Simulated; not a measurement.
# Where the states of glassy 25SiO₂-50B₂O₃-12CaO-12Na₂O (mol %) lie

Glassy 25SiO₂-50B₂O₃-12CaO-12Na₂O (mol %). The cell has 62 atoms. It was melted and quenched with a classical force field, then relaxed with the functional used here. Calculated with the PBEsol functional (a plane-wave cutoff of 420 eV and the Γ point alone). The curves show what each element contributes.

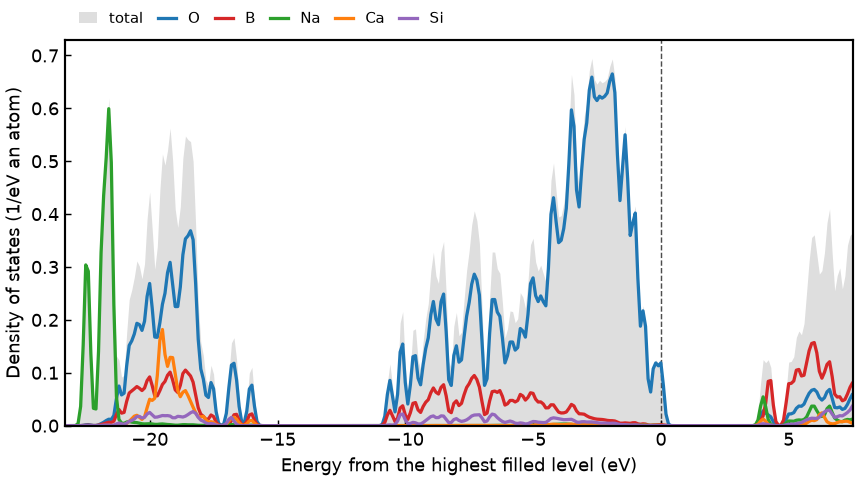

The gap between the highest filled and the lowest empty level is 4.0 eV. Only the Γ point was run; other k-points may narrow this a little. The uppermost 1.5 eV of filled states are almost all O p. Above the gap the curves fall short of the total, since atomic orbitals describe the empty states only in part. PBEsol as a rule gives too small a gap. Another cell of the same composition would give somewhat different levels, above all at the edges of the gap, where single levels can stand apart from the rest.

Run time: 7.4 s on 4 threads of Arm Neoverse V1, shared host (SCF and DOS, PBEsol, Na2CaSi2B8O18, 62 atoms, k-mesh 1×1×1, cutoff 420 eV).
